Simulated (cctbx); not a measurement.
# What bonding does to the structure factors of ScAl₃

ScAl₃ (space group Pm3̄m, No. 221); a = 4.104 Å. Static structure factors of the conventional cell, from a PBE density from GPAW (a 450 eV cutoff and 6 × 6 × 6 k-points), are set against those of free spherical atoms at the same places. The geometry is the one relaxed with PBE. The right panel gives the relative changes of the structure factors for X-rays and for electrons, without the weakest reflections.

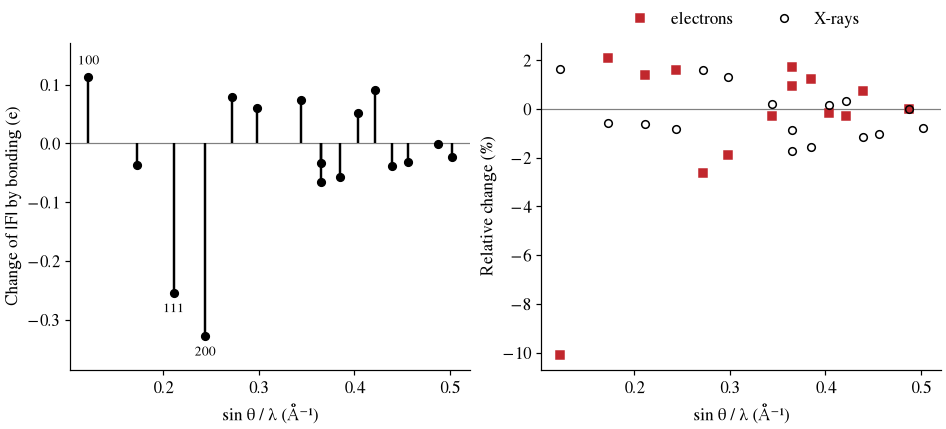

Among the reflections shown the largest change is on 200: |F| goes from 39.50 to 39.17 e, a change of −0.8 %. Past 0.34 Å⁻¹ no reflection shown changes by more than 0.10 e. The outer electrons, which bonding moves, are spread out in space, so they scatter to low angles; the compact cores rule the rest. Electrons feel the nuclei and the electrons together, and at low angles the two nearly cancel, so the same change of density weighs more: for electrons the structure factor of 100 changes by −10.1 %, for X-rays by 1.7 %.

| reflection | d (Å) | free atoms (e) | crystal (e) | change (e) |
| --- | --- | --- | --- | --- |
| 100 | 4.104 | 6.88 | 7.00 | 0.113 |
| 110 | 2.902 | 6.29 | 6.25 | −0.037 |
| 111 | 2.370 | 41.77 | 41.52 | −0.254 |
| 200 | 2.052 | 39.50 | 39.17 | −0.328 |
| 210 | 1.835 | 4.94 | 5.02 | 0.079 |
| 211 | 1.675 | 4.59 | 4.65 | 0.060 |
| 220 | 1.451 | 33.44 | 33.51 | 0.074 |
| 221 | 1.368 | 3.81 | 3.77 | −0.033 |

Values given without a source come from calculations.

Wall times in the study that this comes from, which may hold more runs than are used here (ScAl3), on shared hosts:

| program | run | level | atoms | k-mesh | cutoff | hardware | wall time |
| --- | --- | --- | --- | --- | --- | --- | --- |
| GPAW | SCF and density | PBE | 4 | 6×6×6 | 450 eV | 4 MPI ranks of Arm Neoverse N1 | 11 s |
| cctbx | structure factors | – | – | – | – | 1 thread of Arm Neoverse N1 | 0.43 s |

Each time is that of one step. Some steps read the files of earlier runs, which need not all be listed here.
